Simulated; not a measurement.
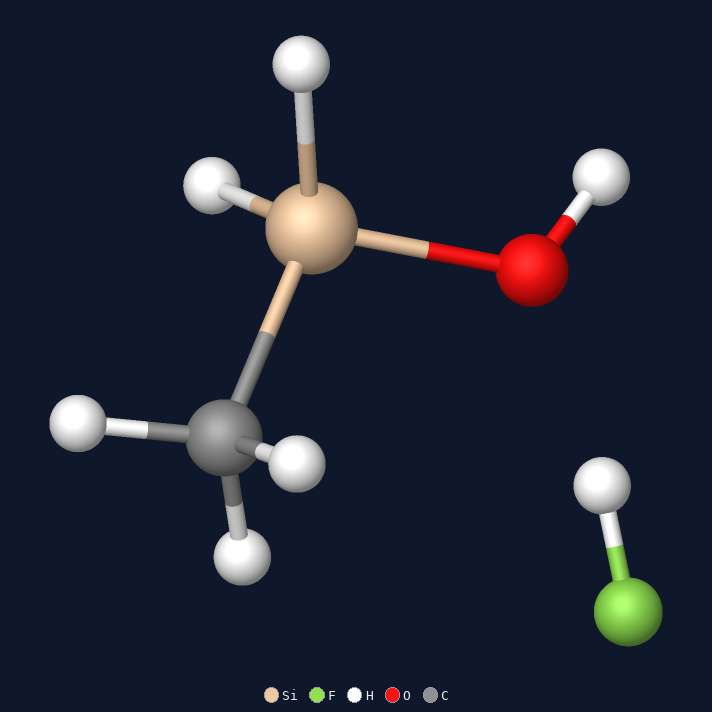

Harmonic vibrations computed with RKS PBE0-D4/def2-TZVP at a stationary point of the same level.

### Is this a minimum or a saddle point?

A minimum: no imaginary frequency, and the lowest mode lies at 26 cm⁻¹.

### How many vibrational modes are there, and where do they lie?

27 modes: 26, 66, 149, 207, 220, 283, 503, 676, 693, 717, 728, 814, 839, 880, 933, 982, 996, 1287, 1442, 1447, 2212, 2215, 3056, 3142, 3147, 3650, 3917 cm⁻¹.

Timing: the PBE0-D4/def2-TZVP vibrational analysis behind this (11 atoms in its input) took 2.7 min of wall time on 4 threads of AMD EPYC. The host was shared with other jobs. The program was a development build.
